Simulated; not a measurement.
# Run report: TiNH₃Cl₂O, molecular dynamics (part 1 of 4)

- system: TiNH₃Cl₂O
- method: RKS PBE/def2-SVP

It belongs to a series of runs on one base structure; here: dynamics from the last frame of an earlier run.

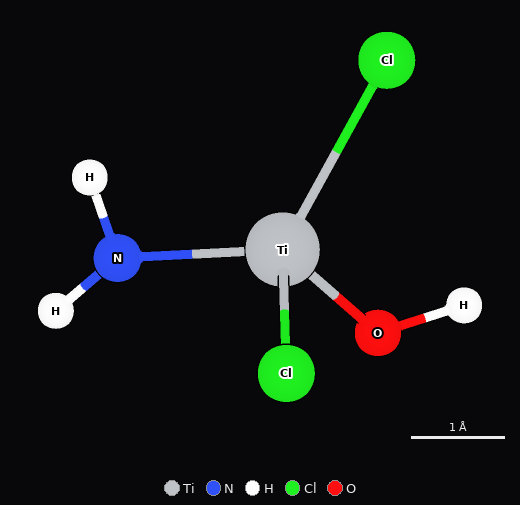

Fig. 1: The structure as given in the input (ball-and-stick view, seen at a tilt). Sticks mark near contacts.

**Input file**
```yaml
crystal:
  periodic: [false, false, false]
  atoms:
    - { symbol: Ti, position_ang: [-0.049308, 0.042677, 0.170262] }
    - { symbol: "N", position_ang: [0.19248, -0.206102, 2.009252] }
    - { symbol: H, position_ang: [0.376933, -0.893132, 2.715879] }
    - { symbol: H, position_ang: [0.189217, 0.81813, 2.235978] }
    - { symbol: Cl, position_ang: [2.009412, -0.039602, -0.633444] }
    - { symbol: Cl, position_ang: [-1.248638, 1.868154, -0.752765] }
    - { symbol: O, position_ang: [-0.741292, -1.419811, -0.535362] }
    - { symbol: H, position_ang: [-1.471154, -1.441446, -1.256292] }
basis:
  gaussian: { orbitals: def2-SVP }
hamiltonian:
  xc: pbe
md:
  timestep: 0.5
  n_steps: 250
  ensemble: nve
  temperature: 2000.0
  initial_velocities: maxwell_boltzmann
  seed: 242281
  masses: [{ species: H, mass: 10.0 }]
```

Hardware: 4 threads of AMD EPYC (Zen 3), 24 GiB of memory available, shared host.

Launch command:
```bash
dft run input.yaml --threads 4 --pin off --max-ram 5120MiB --backend cpu --events-out ev --progress --plain --runs-dir out
```

**Log**
```
Engine: dft, x86_64-unknown-linux-gnu
Functional definition: PBE
  parameter kappa = 0.804
  parameter beta = 0.06672455060314922
  exchange = pbe_x(kappa = kappa, mu = beta*pi^2/3)
  correlation = pbe_c(beta = beta)
1259 factors; their error is unknown
mean field evaluation 1: about -51704.1770 eV, gradient 8.7e1 eV
mean field evaluation 2: about -51303.2447 eV, gradient 4.2e2 eV
mean field evaluation 4: about -51688.3071 eV, gradient 1.3e2 eV
mean field evaluation 8: about -51718.8596 eV, gradient 1.1e-2 eV
mean field -51718.80763574 eV, -1900.6311243467 hartree, gradient 2.3e-5 eV, S^2 0.000000; 0 other end points of the search recorded, 0 dependent functions left out
the calculation of the forces begins
reference -51718.80774064 eV, -1900.6311282017 hartree; 37, 37 occupied and 73, 73 virtual orbitals, 1259 factors
md step     0: t =     0.00 fs  T =  2000.0 K  F+E_penalty+E_count = -51718.80763574 eV  E_kin = 1.551120 eV  conserved = -51717.25651576 eV  (53 SCF iters)
these checks for a lower state are left out or cut short: starts, cluster_reference, orbital_swaps, neighbouring_geometries, increment
1259 factors; their error is unknown
mean field evaluation 16: about -51718.8397 eV, gradient 1.3e-1 eV
mean field -51718.83976161 eV, -1900.6323049504 hartree, gradient 2.2e-5 eV, S^2 0.000000; 0 other end points of the search recorded, 0 dependent functions left out
the calculation of the forces begins
reference -51718.83986650 eV, -1900.6323088050 hartree; 37, 37 occupied and 73, 73 virtual orbitals, 1259 factors
md step     1: t =     0.50 fs  T =  2041.3 K  F+E_penalty+E_count = -51718.83976161 eV  E_kin = 1.583133 eV  conserved = -51717.25662903 eV  (32 SCF iters)
[... from here on the SCF iterations and repeated set-up lines of each step are left out, up to the last step ...]
md step     2: t =     1.00 fs  T =  2073.9 K  F+E_penalty+E_count = -51718.86513712 eV  E_kin = 1.608424 eV  conserved = -51717.25671344 eV  (33 SCF iters)
md step     3: t =     1.50 fs  T =  2096.0 K  F+E_penalty+E_count = -51718.88236267 eV  E_kin = 1.625598 eV  conserved = -51717.25676471 eV  (33 SCF iters)
md step     4: t =     2.00 fs  T =  2106.6 K  F+E_penalty+E_count = -51718.89055305 eV  E_kin = 1.633771 eV  conserved = -51717.25678194 eV  (33 SCF iters)
md step     5: t =     2.50 fs  T =  2105.1 K  F+E_penalty+E_count = -51718.88936566 eV  E_kin = 1.632601 eV  conserved = -51717.25676459 eV  (33 SCF iters)
md step     6: t =     3.00 fs  T =  2091.8 K  F+E_penalty+E_count = -51718.87900073 eV  E_kin = 1.622285 eV  conserved = -51717.25671546 eV  (33 SCF iters)
md step     7: t =     3.50 fs  T =  2067.6 K  F+E_penalty+E_count = -51718.86016773 eV  E_kin = 1.603530 eV  conserved = -51717.25663789 eV  (33 SCF iters)
md step     8: t =     4.00 fs  T =  2034.0 K  F+E_penalty+E_count = -51718.83403219 eV  E_kin = 1.577496 eV  conserved = -51717.25653588 eV  (33 SCF iters)
md step     9: t =     4.50 fs  T =  1993.0 K  F+E_penalty+E_count = -51718.80214414 eV  E_kin = 1.545728 eV  conserved = -51717.25641590 eV  (33 SCF iters)
md step    10: t =     5.00 fs  T =  1947.1 K  F+E_penalty+E_count = -51718.76634374 eV  E_kin = 1.510059 eV  conserved = -51717.25628494 eV  (33 SCF iters)
md step    11: t =     5.50 fs  T =  1898.6 K  F+E_penalty+E_count = -51718.72865121 eV  E_kin = 1.472500 eV  conserved = -51717.25615079 eV  (33 SCF iters)
md step    12: t =     6.00 fs  T =  1850.4 K  F+E_penalty+E_count = -51718.69114124 eV  E_kin = 1.435119 eV  conserved = -51717.25602216 eV  (33 SCF iters)
md step    13: t =     6.50 fs  T =  1805.0 K  F+E_penalty+E_count = -51718.65580689 eV  E_kin = 1.399899 eV  conserved = -51717.25590767 eV  (33 SCF iters)
md step    14: t =     7.00 fs  T =  1764.7 K  F+E_penalty+E_count = -51718.62442380 eV  E_kin = 1.368608 eV  conserved = -51717.25581563 eV  (33 SCF iters)
md step    15: t =     7.50 fs  T =  1731.2 K  F+E_penalty+E_count = -51718.59842422 eV  E_kin = 1.342672 eV  conserved = -51717.25575190 eV  (33 SCF iters)
md step    16: t =     8.00 fs  T =  1706.0 K  F+E_penalty+E_count = -51718.57879956 eV  E_kin = 1.323078 eV  conserved = -51717.25572169 eV  (33 SCF iters)
md step    17: t =     8.50 fs  T =  1689.5 K  F+E_penalty+E_count = -51718.56603253 eV  E_kin = 1.310307 eV  conserved = -51717.25572563 eV  (33 SCF iters)
md step    18: t =     9.00 fs  T =  1681.8 K  F+E_penalty+E_count = -51718.56007777 eV  E_kin = 1.304315 eV  conserved = -51717.25576238 eV  (33 SCF iters)
md step    19: t =     9.50 fs  T =  1682.1 K  F+E_penalty+E_count = -51718.56038262 eV  E_kin = 1.304554 eV  conserved = -51717.25582819 eV  (33 SCF iters)
md step    20: t =    10.00 fs  T =  1689.1 K  F+E_penalty+E_count = -51718.56594599 eV  E_kin = 1.310029 eV  conserved = -51717.25591695 eV  (33 SCF iters)
md step    21: t =    10.50 fs  T =  1701.2 K  F+E_penalty+E_count = -51718.57540853 eV  E_kin = 1.319386 eV  conserved = -51717.25602256 eV  (33 SCF iters)
md step    22: t =    11.00 fs  T =  1716.2 K  F+E_penalty+E_count = -51718.58715607 eV  E_kin = 1.331019 eV  conserved = -51717.25613670 eV  (33 SCF iters)
md step    23: t =    11.50 fs  T =  1731.9 K  F+E_penalty+E_count = -51718.59943731 eV  E_kin = 1.343185 eV  conserved = -51717.25625274 eV  (34 SCF iters)
md step    24: t =    12.00 fs  T =  1746.0 K  F+E_penalty+E_count = -51718.61047654 eV  E_kin = 1.354113 eV  conserved = -51717.25636362 eV  (34 SCF iters)
md step    25: t =    12.50 fs  T =  1756.3 K  F+E_penalty+E_count = -51718.61858696 eV  E_kin = 1.362124 eV  conserved = -51717.25646260 eV  (34 SCF iters)
md step    26: t =    13.00 fs  T =  1761.0 K  F+E_penalty+E_count = -51718.62227997 eV  E_kin = 1.365737 eV  conserved = -51717.25654281 eV  (34 SCF iters)
md step    27: t =    13.50 fs  T =  1758.4 K  F+E_penalty+E_count = -51718.62037401 eV  E_kin = 1.363776 eV  conserved = -51717.25659790 eV  (34 SCF iters)
md step    28: t =    14.00 fs  T =  1747.7 K  F+E_penalty+E_count = -51718.61209989 eV  E_kin = 1.355479 eV  conserved = -51717.25662129 eV  (33 SCF iters)
md step    29: t =    14.50 fs  T =  1728.6 K  F+E_penalty+E_count = -51718.59720208 eV  E_kin = 1.340595 eV  conserved = -51717.25660680 eV  (34 SCF iters)
md step    30: t =    15.00 fs  T =  1701.3 K  F+E_penalty+E_count = -51718.57602605 eV  E_kin = 1.319475 eV  conserved = -51717.25655096 eV  (34 SCF iters)
md step    31: t =    15.50 fs  T =  1667.3 K  F+E_penalty+E_count = -51718.54957192 eV  E_kin = 1.293119 eV  conserved = -51717.25645285 eV  (23 SCF iters)
md step    32: t =    16.00 fs  T =  1628.7 K  F+E_penalty+E_count = -51718.51949841 eV  E_kin = 1.263182 eV  conserved = -51717.25631672 eV  (35 SCF iters)
md step    33: t =    16.50 fs  T =  1588.4 K  F+E_penalty+E_count = -51718.48805011 eV  E_kin = 1.231898 eV  conserved = -51717.25615188 eV  (34 SCF iters)
md step    34: t =    17.00 fs  T =  1549.7 K  F+E_penalty+E_count = -51718.45789785 eV  E_kin = 1.201923 eV  conserved = -51717.25597451 eV  (34 SCF iters)
md step    35: t =    17.50 fs  T =  1516.4 K  F+E_penalty+E_count = -51718.43188563 eV  E_kin = 1.176081 eV  conserved = -51717.25580480 eV  (34 SCF iters)
md step    36: t =    18.00 fs  T =  1491.9 K  F+E_penalty+E_count = -51718.41271229 eV  E_kin = 1.157047 eV  conserved = -51717.25566517 eV  (33 SCF iters)
md step    37: t =    18.50 fs  T =  1478.9 K  F+E_penalty+E_count = -51718.40258879 eV  E_kin = 1.147013 eV  conserved = -51717.25557536 eV  (33 SCF iters)
md step    38: t =    19.00 fs  T =  1479.4 K  F+E_penalty+E_count = -51718.40293616 eV  E_kin = 1.147388 eV  conserved = -51717.25554814 eV  (34 SCF iters)
md step    39: t =    19.50 fs  T =  1493.9 K  F+E_penalty+E_count = -51718.41418639 eV  E_kin = 1.158599 eV  conserved = -51717.25558696 eV  (34 SCF iters)
md step    40: t =    20.00 fs  T =  1521.5 K  F+E_penalty+E_count = -51718.43572916 eV  E_kin = 1.180044 eV  conserved = -51717.25568534 eV  (34 SCF iters)
md step    41: t =    20.50 fs  T =  1560.4 K  F+E_penalty+E_count = -51718.46601359 eV  E_kin = 1.210186 eV  conserved = -51717.25582784 eV  (34 SCF iters)
md step    42: t =    21.00 fs  T =  1607.6 K  F+E_penalty+E_count = -51718.50278095 eV  E_kin = 1.246787 eV  conserved = -51717.25599441 eV  (34 SCF iters)
md step    43: t =    21.50 fs  T =  1659.7 K  F+E_penalty+E_count = -51718.54337071 eV  E_kin = 1.287206 eV  conserved = -51717.25616455 eV  (34 SCF iters)
md step    44: t =    22.00 fs  T =  1713.2 K  F+E_penalty+E_count = -51718.58503690 eV  E_kin = 1.328716 eV  conserved = -51717.25632094 eV  (34 SCF iters)
md step    45: t =    22.50 fs  T =  1764.9 K  F+E_penalty+E_count = -51718.62521929 eV  E_kin = 1.368768 eV  conserved = -51717.25645169 eV  (23 SCF iters)
md step    46: t =    23.00 fs  T =  1811.8 K  F+E_penalty+E_count = -51718.66173555 eV  E_kin = 1.405185 eV  conserved = -51717.25655068 eV  (34 SCF iters)
md step    47: t =    23.50 fs  T =  1851.9 K  F+E_penalty+E_count = -51718.69288561 eV  E_kin = 1.436269 eV  conserved = -51717.25661677 eV  (34 SCF iters)
md step    48: t =    24.00 fs  T =  1883.6 K  F+E_penalty+E_count = -51718.71747917 eV  E_kin = 1.460827 eV  conserved = -51717.25665249 eV  (34 SCF iters)
md step    49: t =    24.50 fs  T =  1905.9 K  F+E_penalty+E_count = -51718.73480740 eV  E_kin = 1.478145 eV  conserved = -51717.25666191 eV  (34 SCF iters)
md step    50: t =    25.00 fs  T =  1918.5 K  F+E_penalty+E_count = -51718.74458557 eV  E_kin = 1.487936 eV  conserved = -51717.25664978 eV  (34 SCF iters)
md step    51: t =    25.50 fs  T =  1921.5 K  F+E_penalty+E_count = -51718.74688632 eV  E_kin = 1.490266 eV  conserved = -51717.25662050 eV  (34 SCF iters)
md step    52: t =    26.00 fs  T =  1915.4 K  F+E_penalty+E_count = -51718.74207749 eV  E_kin = 1.485501 eV  conserved = -51717.25657625 eV  (34 SCF iters)
md step    53: t =    26.50 fs  T =  1900.9 K  F+E_penalty+E_count = -51718.73077706 eV  E_kin = 1.474258 eV  conserved = -51717.25651948 eV  (34 SCF iters)
md step    54: t =    27.00 fs  T =  1879.1 K  F+E_penalty+E_count = -51718.71381730 eV  E_kin = 1.457366 eV  conserved = -51717.25645149 eV  (34 SCF iters)
md step    55: t =    27.50 fs  T =  1851.4 K  F+E_penalty+E_count = -51718.69222006 eV  E_kin = 1.435847 eV  conserved = -51717.25637338 eV  (34 SCF iters)
md step    56: t =    28.00 fs  T =  1819.2 K  F+E_penalty+E_count = -51718.66717377 eV  E_kin = 1.410886 eV  conserved = -51717.25628741 eV  (34 SCF iters)
md step    57: t =    28.50 fs  T =  1784.3 K  F+E_penalty+E_count = -51718.64000075 eV  E_kin = 1.383806 eV  conserved = -51717.25619511 eV  (34 SCF iters)
md step    58: t =    29.00 fs  T =  1748.4 K  F+E_penalty+E_count = -51718.61211674 eV  E_kin = 1.356015 eV  conserved = -51717.25610141 eV  (33 SCF iters)
md step    59: t =    29.50 fs  T =  1713.5 K  F+E_penalty+E_count = -51718.58496512 eV  E_kin = 1.328954 eV  conserved = -51717.25601098 eV  (23 SCF iters)
md step    60: t =    30.00 fs  T =  1681.4 K  F+E_penalty+E_count = -51718.55993931 eV  E_kin = 1.304010 eV  conserved = -51717.25592976 eV  (33 SCF iters)
md step    61: t =    30.50 fs  T =  1653.6 K  F+E_penalty+E_count = -51718.53829079 eV  E_kin = 1.282427 eV  conserved = -51717.25586343 eV  (33 SCF iters)
md step    62: t =    31.00 fs  T =  1631.4 K  F+E_penalty+E_count = -51718.52103841 eV  E_kin = 1.265221 eV  conserved = -51717.25581782 eV  (33 SCF iters)
md step    63: t =    31.50 fs  T =  1615.7 K  F+E_penalty+E_count = -51718.50888644 eV  E_kin = 1.253090 eV  conserved = -51717.25579595 eV  (33 SCF iters)
md step    64: t =    32.00 fs  T =  1607.1 K  F+E_penalty+E_count = -51718.50217228 eV  E_kin = 1.246373 eV  conserved = -51717.25579941 eV  (33 SCF iters)
md step    65: t =    32.50 fs  T =  1605.3 K  F+E_penalty+E_count = -51718.50084579 eV  E_kin = 1.245019 eV  conserved = -51717.25582689 eV  (33 SCF iters)
md step    66: t =    33.00 fs  T =  1610.0 K  F+E_penalty+E_count = -51718.50448888 eV  E_kin = 1.248614 eV  conserved = -51717.25587495 eV  (34 SCF iters)
md step    67: t =    33.50 fs  T =  1620.0 K  F+E_penalty+E_count = -51718.51236890 eV  E_kin = 1.256431 eV  conserved = -51717.25593817 eV  (34 SCF iters)
md step    68: t =    34.00 fs  T =  1634.3 K  F+E_penalty+E_count = -51718.52351848 eV  E_kin = 1.267508 eV  conserved = -51717.25601066 eV  (34 SCF iters)
md step    69: t =    34.50 fs  T =  1651.4 K  F+E_penalty+E_count = -51718.53682656 eV  E_kin = 1.280740 eV  conserved = -51717.25608653 eV  (34 SCF iters)
md step    70: t =    35.00 fs  T =  1669.7 K  F+E_penalty+E_count = -51718.55112921 eV  E_kin = 1.294969 eV  conserved = -51717.25616064 eV  (34 SCF iters)
md step    71: t =    35.50 fs  T =  1687.9 K  F+E_penalty+E_count = -51718.56528935 eV  E_kin = 1.309060 eV  conserved = -51717.25622903 eV  (34 SCF iters)
md step    72: t =    36.00 fs  T =  1704.5 K  F+E_penalty+E_count = -51718.57825984 eV  E_kin = 1.321971 eV  conserved = -51717.25628903 eV  (34 SCF iters)
md step    73: t =    36.50 fs  T =  1718.5 K  F+E_penalty+E_count = -51718.58912816 eV  E_kin = 1.332790 eV  conserved = -51717.25633842 eV  (23 SCF iters)
md step    74: t =    37.00 fs  T =  1728.8 K  F+E_penalty+E_count = -51718.59714786 eV  E_kin = 1.340772 eV  conserved = -51717.25637619 eV  (34 SCF iters)
md step    75: t =    37.50 fs  T =  1734.7 K  F+E_penalty+E_count = -51718.60175842 eV  E_kin = 1.345357 eV  conserved = -51717.25640131 eV  (34 SCF iters)
md step    76: t =    38.00 fs  T =  1735.8 K  F+E_penalty+E_count = -51718.60260134 eV  E_kin = 1.346189 eV  conserved = -51717.25641275 eV  (34 SCF iters)
md step    77: t =    38.50 fs  T =  1731.8 K  F+E_penalty+E_count = -51718.59953534 eV  E_kin = 1.343126 eV  conserved = -51717.25640971 eV  (34 SCF iters)
md step    78: t =    39.00 fs  T =  1723.0 K  F+E_penalty+E_count = -51718.59265077 eV  E_kin = 1.336260 eV  conserved = -51717.25639107 eV  (34 SCF iters)
md step    79: t =    39.50 fs  T =  1709.6 K  F+E_penalty+E_count = -51718.58228302 eV  E_kin = 1.325927 eV  conserved = -51717.25635625 eV  (34 SCF iters)
md step    80: t =    40.00 fs  T =  1692.6 K  F+E_penalty+E_count = -51718.56901785 eV  E_kin = 1.312712 eV  conserved = -51717.25630572 eV  (34 SCF iters)
md step    81: t =    40.50 fs  T =  1672.9 K  F+E_penalty+E_count = -51718.55368109 eV  E_kin = 1.297440 eV  conserved = -51717.25624078 eV  (34 SCF iters)
md step    82: t =    41.00 fs  T =  1651.9 K  F+E_penalty+E_count = -51718.53730868 eV  E_kin = 1.281143 eV  conserved = -51717.25616599 eV  (34 SCF iters)
md step    83: t =    41.50 fs  T =  1631.1 K  F+E_penalty+E_count = -51718.52108399 eV  E_kin = 1.264998 eV  conserved = -51717.25608647 eV  (34 SCF iters)
md step    84: t =    42.00 fs  T =  1612.1 K  F+E_penalty+E_count = -51718.50625140 eV  E_kin = 1.250242 eV  conserved = -51717.25600980 eV  (34 SCF iters)
md step    85: t =    42.50 fs  T =  1596.3 K  F+E_penalty+E_count = -51718.49400330 eV  E_kin = 1.238060 eV  conserved = -51717.25594378 eV  (34 SCF iters)
md step    86: t =    43.00 fs  T =  1585.3 K  F+E_penalty+E_count = -51718.48535885 eV  E_kin = 1.229463 eV  conserved = -51717.25589599 eV  (34 SCF iters)
md step    87: t =    43.50 fs  T =  1579.7 K  F+E_penalty+E_count = -51718.48104967 eV  E_kin = 1.225178 eV  conserved = -51717.25587209 eV  (23 SCF iters)
md step    88: t =    44.00 fs  T =  1580.2 K  F+E_penalty+E_count = -51718.48143309 eV  E_kin = 1.225558 eV  conserved = -51717.25587497 eV  (34 SCF iters)
md step    89: t =    44.50 fs  T =  1586.7 K  F+E_penalty+E_count = -51718.48644892 eV  E_kin = 1.230544 eV  conserved = -51717.25590453 eV  (34 SCF iters)
md step    90: t =    45.00 fs  T =  1598.4 K  F+E_penalty+E_count = -51718.49562555 eV  E_kin = 1.239669 eV  conserved = -51717.25595631 eV  (34 SCF iters)
md step    91: t =    45.50 fs  T =  1614.5 K  F+E_penalty+E_count = -51718.50813845 eV  E_kin = 1.252114 eV  conserved = -51717.25602446 eV  (34 SCF iters)
md step    92: t =    46.00 fs  T =  1633.4 K  F+E_penalty+E_count = -51718.52290143 eV  E_kin = 1.266800 eV  conserved = -51717.25610165 eV  (33 SCF iters)
md step    93: t =    46.50 fs  T =  1653.6 K  F+E_penalty+E_count = -51718.53867763 eV  E_kin = 1.282497 eV  conserved = -51717.25618087 eV  (34 SCF iters)
md step    94: t =    47.00 fs  T =  1673.5 K  F+E_penalty+E_count = -51718.55418864 eV  E_kin = 1.297932 eV  conserved = -51717.25625656 eV  (34 SCF iters)
md step    95: t =    47.50 fs  T =  1691.5 K  F+E_penalty+E_count = -51718.56820573 eV  E_kin = 1.311881 eV  conserved = -51717.25632432 eV  (33 SCF iters)
md step    96: t =    48.00 fs  T =  1706.2 K  F+E_penalty+E_count = -51718.57961770 eV  E_kin = 1.323236 eV  conserved = -51717.25638175 eV  (33 SCF iters)
md step    97: t =    48.50 fs  T =  1716.2 K  F+E_penalty+E_count = -51718.58747217 eV  E_kin = 1.331045 eV  conserved = -51717.25642749 eV  (33 SCF iters)
md step    98: t =    49.00 fs  T =  1720.7 K  F+E_penalty+E_count = -51718.59099818 eV  E_kin = 1.334537 eV  conserved = -51717.25646106 eV  (33 SCF iters)
md step    99: t =    49.50 fs  T =  1718.9 K  F+E_penalty+E_count = -51718.58961730 eV  E_kin = 1.333135 eV  conserved = -51717.25648219 eV  (33 SCF iters)
md step   100: t =    50.00 fs  T =  1710.3 K  F+E_penalty+E_count = -51718.58295175 eV  E_kin = 1.326461 eV  conserved = -51717.25649042 eV  (33 SCF iters)
md step   101: t =    50.50 fs  T =  1694.7 K  F+E_penalty+E_count = -51718.57083402 eV  E_kin = 1.314349 eV  conserved = -51717.25648480 eV  (23 SCF iters)
md step   102: t =    51.00 fs  T =  1672.2 K  F+E_penalty+E_count = -51718.55331954 eV  E_kin = 1.296855 eV  conserved = -51717.25646468 eV  (33 SCF iters)
md step   103: t =    51.50 fs  T =  1643.0 K  F+E_penalty+E_count = -51718.53069659 eV  E_kin = 1.274267 eV  conserved = -51717.25642975 eV  (33 SCF iters)
md step   104: t =    52.00 fs  T =  1608.0 K  F+E_penalty+E_count = -51718.50348890 eV  E_kin = 1.247108 eV  conserved = -51717.25638062 eV  (33 SCF iters)
md step   105: t =    52.50 fs  T =  1568.1 K  F+E_penalty+E_count = -51718.47244437 eV  E_kin = 1.216125 eV  conserved = -51717.25631984 eV  (33 SCF iters)
md step   106: t =    53.00 fs  T =  1524.4 K  F+E_penalty+E_count = -51718.43850293 eV  E_kin = 1.182252 eV  conserved = -51717.25625046 eV  (33 SCF iters)
md step   107: t =    53.50 fs  T =  1478.4 K  F+E_penalty+E_count = -51718.40274702 eV  E_kin = 1.146571 eV  conserved = -51717.25617627 eV  (33 SCF iters)
md step   108: t =    54.00 fs  T =  1431.5 K  F+E_penalty+E_count = -51718.36633730 eV  E_kin = 1.110235 eV  conserved = -51717.25610225 eV  (33 SCF iters)
md step   109: t =    54.50 fs  T =  1385.3 K  F+E_penalty+E_count = -51718.33043867 eV  E_kin = 1.074405 eV  conserved = -51717.25603333 eV  (33 SCF iters)
md step   110: t =    55.00 fs  T =  1341.2 K  F+E_penalty+E_count = -51718.29614736 eV  E_kin = 1.040174 eV  conserved = -51717.25597330 eV  (33 SCF iters)
md step   111: t =    55.50 fs  T =  1300.4 K  F+E_penalty+E_count = -51718.26442836 eV  E_kin = 1.008504 eV  conserved = -51717.25592457 eV  (33 SCF iters)
md step   112: t =    56.00 fs  T =  1263.8 K  F+E_penalty+E_count = -51718.23607123 eV  E_kin = 0.980181 eV  conserved = -51717.25588980 eV  (33 SCF iters)
md step   113: t =    56.50 fs  T =  1232.4 K  F+E_penalty+E_count = -51718.21165995 eV  E_kin = 0.955791 eV  conserved = -51717.25586883 eV  (34 SCF iters)
md step   114: t =    57.00 fs  T =  1206.5 K  F+E_penalty+E_count = -51718.19156656 eV  E_kin = 0.935705 eV  conserved = -51717.25586108 eV  (33 SCF iters)
md step   115: t =    57.50 fs  T =  1186.4 K  F+E_penalty+E_count = -51718.17595690 eV  E_kin = 0.920092 eV  conserved = -51717.25586537 eV  (23 SCF iters)
md step   116: t =    58.00 fs  T =  1172.0 K  F+E_penalty+E_count = -51718.16480606 eV  E_kin = 0.908926 eV  conserved = -51717.25588035 eV  (33 SCF iters)
md step   117: t =    58.50 fs  T =  1163.0 K  F+E_penalty+E_count = -51718.15791787 eV  E_kin = 0.902013 eV  conserved = -51717.25590466 eV  (34 SCF iters)
md step   118: t =    59.00 fs  T =  1159.2 K  F+E_penalty+E_count = -51718.15494494 eV  E_kin = 0.899008 eV  conserved = -51717.25593706 eV  (34 SCF iters)
md step   119: t =    59.50 fs  T =  1159.7 K  F+E_penalty+E_count = -51718.15540769 eV  E_kin = 0.899431 eV  conserved = -51717.25597634 eV  (34 SCF iters)
```

The PBE/def2-SVP dynamics run behind this (8 atoms in its input) took 4.8 min (wall time) on 4 threads of AMD EPYC 7B13 (Zen 3). The machine was shared with other jobs. The program was a development build.
